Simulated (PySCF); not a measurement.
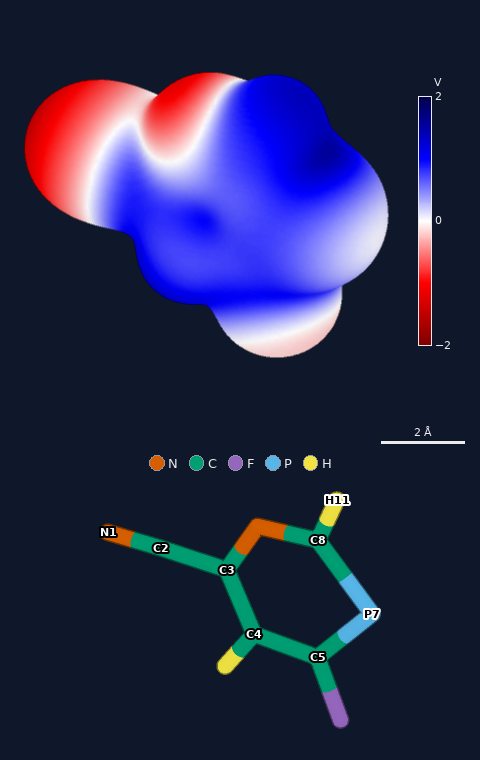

*C$_{5}$H$_{2}$FN$_{2}$P (SMILES N#Cc1cc(F)pcn1). The electrostatic potential painted on the density surface at 0.002 e/bohr³, seen at a tilt; the colour scale runs from red (negative) to blue (positive). The bare structure is drawn below in the same view.*

Geometry: GFN2-xTB.

All numbers below come from B3LYP/def2-SVPD, SCF density, gas phase in PySCF.

```yaml
atoms:
  - { symbol: N, position_ang: [0.3005, 3.3938, -0.2254] }
  - { symbol: C, position_ang: [0.2937, 2.2505, -0.1624] }
  - { symbol: C, position_ang: [0.2392, 0.8320, -0.0786] }
  - { symbol: C, position_ang: [-1.0062, 0.2265, 0.1179] }
  - { symbol: C, position_ang: [-1.1126, -1.1421, 0.2052] }
  - { symbol: F, position_ang: [-2.3444, -1.6552, 0.3943] }
  - { symbol: P, position_ang: [0.1937, -2.2992, 0.0959] }
  - { symbol: C, position_ang: [1.4687, -1.1157, -0.1347] }
  - { symbol: N, position_ang: [1.3922, 0.1828, -0.1945] }
  - { symbol: H, position_ang: [-1.8950, 0.8354, 0.2018] }
  - { symbol: H, position_ang: [2.4756, -1.5061, -0.2455] }
```

### Where is the surface potential most negative and most positive?

The most negative region (about −1.6 V) lies over N1, the most positive (about +1.6 V) over H10. N1 is a likely acceptor of a hydrogen bond.

Timing: the TDDFT B3LYP/def2-SVPD run behind this (11 atoms in its input) took 51 s on one thread (processor not recorded).
